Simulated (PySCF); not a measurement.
**SClO2F (sulfuryl chloride fluoride) at M06-2X/def2-SVP**

Aim: the vertical singlet–triplet gap of SClO2F (sulfuryl chloride fluoride) at M06-2X/def2-SVP, from 2 runs. The job is set up through a Python script.

Program for the calculation: PySCF 2.14.0.

2 further runs of the same task are left out: 2 set aside as unsound or not needed.

**1. The molecule**

SClO2F: 5 atoms, total charge 0, spin state singlet. SMILES: `O=S(=O)(F)Cl`. The coordinates come from a GFN2-xTB relaxation.

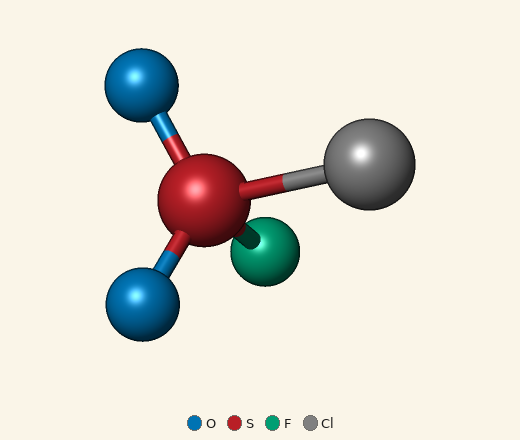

Viewed from a chosen angle; oxygen blue, sulfur red, fluorine teal, chlorine grey.

**2. The energy at M06-2X/def2-SVP**

input.py

```python
from pyscf import gto, dft

mol = gto.M(
    atom='''
O       -0.106320      -0.174430       1.511240
S        0.117000      -0.138330       0.120060
O        1.169750      -0.836360      -0.505500
F       -1.260200      -0.622100      -0.592560
Cl       0.079760       1.771230      -0.533250
''',
    spin=0,
    max_memory=1860,
    basis='def2-svp',
    verbose=3,
)

calc0 = dft.RKS(mol, xc='m06-2x')
calc0.grids.level = 5
calc0.conv_tol = 1e-10
calc0.kernel()
if not calc0.converged:
    calc0 = calc0.newton().run(calc0.mo_coeff, calc0.mo_occ)

e_final = calc0.e_tot
print('Final energy', e_final)
```

Launch:

```sh
$ OMP_NUM_THREADS=1 python input.py
```

The log of the run:

```text
converged SCF energy = -1108.00286126977
Final energy -1108.0028612697738
```

Run time: 30 s. Hardware: 1 thread of Arm Neoverse V1, shared host; peak memory 0.41 GiB.

**3. The triplet**

calc.py

```python
from pyscf import gto, dft

mol = gto.Mole()
mol.atom = '''
O     -0.200916    -0.329625     2.855830
S      0.221098    -0.261406     0.226881
O      2.210507    -1.580491    -0.955257
F     -2.381433    -1.175599    -1.119776
Cl     0.150725     3.347140    -1.007696
'''
mol.max_memory = 1860
mol.unit = 'bohr'
mol.verbose = 3
mol.spin = 2
mol.basis = 'def2-svp'
mol.build()

calc0 = dft.UKS(mol)
calc0.xc = 'm06-2x'
calc0.conv_tol = 1e-10
calc0.grids.level = 5
calc0.kernel()
if not calc0.converged:
    calc0 = calc0.newton().run(calc0.mo_coeff, calc0.mo_occ)

energy = calc0.e_tot
print('Final energy', energy)
```

Launch:

```sh
$ OMP_NUM_THREADS=1 python calc.py
```

The log of the run:

```text
WARN: HOMO -0.073668224296942 >= LUMO -0.405599168551095

WARN: HOMO -0.24974276914358 >= LUMO -0.268784390972602

WARN: HOMO -0.210963673296639 >= LUMO -0.268148708665598

WARN: HOMO -0.2131658083971 >= LUMO -0.267196655315234

WARN: HOMO -0.216773066204598 >= LUMO -0.26180896707216

WARN: HOMO -0.216841445300834 >= LUMO -0.258843629366547

WARN: HOMO -0.216430846775271 >= LUMO -0.258515381406044

WARN: HOMO -0.216631246682465 >= LUMO -0.258391499804861

WARN: HOMO -0.216456400858673 >= LUMO -0.258259189950818

WARN: HOMO -0.21644594293869 >= LUMO -0.258275176147682

WARN: HOMO -0.216416380346414 >= LUMO -0.258257612314592

WARN: HOMO -0.216413019735096 >= LUMO -0.25825717082556

WARN: HOMO -0.216420052685053 >= LUMO -0.258267574436611

WARN: HOMO -0.21641146483828 >= LUMO -0.258262690872928

WARN: HOMO -0.216411667633893 >= LUMO -0.258263610524232

WARN: HOMO -0.216411909502559 >= LUMO -0.258262951624257

WARN: HOMO -0.216411617915635 >= LUMO -0.258263816110084

WARN: HOMO -0.216412213946138 >= LUMO -0.258263917385273

WARN: HOMO -0.216412169777624 >= LUMO -0.258263646267131

WARN: HOMO -0.2164133040821 >= LUMO -0.258263941338082

WARN: HOMO -0.216412960237335 >= LUMO -0.258263740110795

WARN: HOMO -0.216412914901238 >= LUMO -0.258263646753128

converged SCF energy = -1107.792306686  <S^2> = 2.0097229  2S+1 = 3.006475
Final energy -1107.7923066859955
```

It took 92 s on 1 thread of Arm Neoverse V1, shared host; peak memory 0.46 GiB.

**4. Results**

Level: M06-2X/def2-SVP.

| quantity | value |
| --- | --- |
| singlet: total energy | -1108.00286 Eh |
| singlet: dipole moment | 1.56 D |
| singlet: HOMO energy | -11.59 eV |
| singlet: LUMO energy | -1.25 eV |
| singlet: HOMO–LUMO gap | 10.34 eV |
| triplet: total energy | -1107.79231 Eh |
| triplet: dipole moment | 2.21 D |
| triplet: HOMO energy (highest over α and β) | -5.89 eV |
| triplet: ⟨S²⟩ | 2.010 |
| vertical energy of the triplet above the singlet | 5.729 eV |

What this shows: At this shape the triplet lies 5.73 eV (132 kcal/mol) above the singlet.
